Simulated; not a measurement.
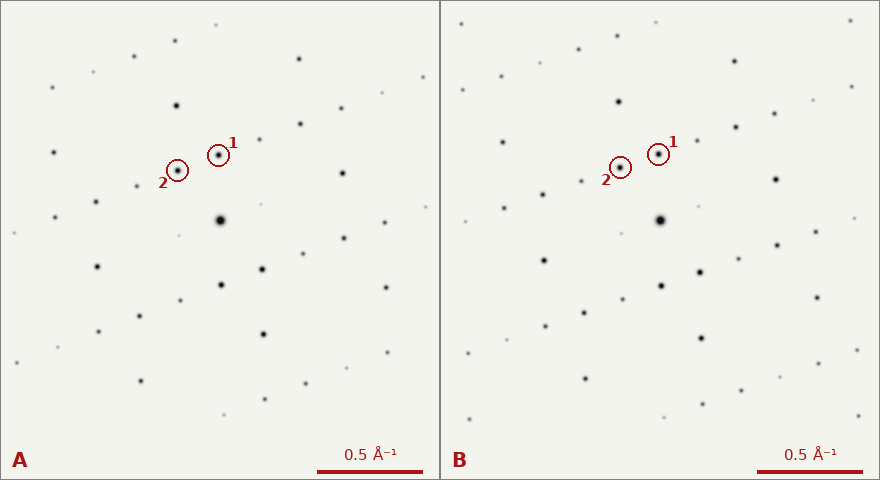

Kinematic electron diffraction patterns (120 kV, B = 0.5 Å², same scale) along [111] of the run's own cell, for the start and the end of one relaxation of Cs2Pt with the program, DFT PBE, scalar-relativistic, plane waves, PAW. k mesh 6×6×6. The start is a generated model structure, and the relaxation ends in the nearest stationary point of its symmetry, not necessarily the ground state. Spot 1 is -1 0 1 and spot 2 is 0 -1 1 in both.

Start structure:

```yaml
crystal:
  lattice:
    - [5.49960, 0.00000, 0.00000]
    - [-2.74980, 4.76279, 0.00000]
    - [0.00000, 0.00000, 4.34179]
  atoms:
    - { symbol: Cs, position: [0.33333, 0.66667, 0.50000] }
    - { symbol: Cs, position: [0.66667, 0.33333, 0.50000] }
    - { symbol: Pt, position: [0.00000, 0.00000, 0.00000] }
```

Question: Which pattern belongs to the start structure, and which to the relaxed one?

Answer: A is the start: its cell gives d(1) = 3.209 Å, d(2) = 3.209 Å and an angle of 39.4°. B is the relaxed structure, with d(1) = 3.163 Å (-1.4 %), d(2) = 3.163 Å (-1.4 %) and 36.2°.

Question: What did the relaxation do to the structure and the energy?

Answer: The volume changed by +6.3 % to 40.28 Å³ an atom; the fractional coordinates hardly changed; the space group stayed P6/mmm (No. 191); the free energy fell by 100 meV an atom. Relaxed cell: a = 5.881 Å, b = 5.881 Å, c = 4.035 Å, α = 90.00°, β = 90.00°, γ = 120.00°.

The PBE cell relaxation behind this (3 atoms in its input) took 22 s of wall time on one thread of Intel Xeon Platinum 8488C (Sapphire Rapids), with a peak memory of 0.45 GiB. Command: `dft run input.yaml --threads 1 --pin off --max-ram 2560MiB --backend cpu --events-out ev --progress --plain --runs-dir out`. The host was shared, and the program was a development build.
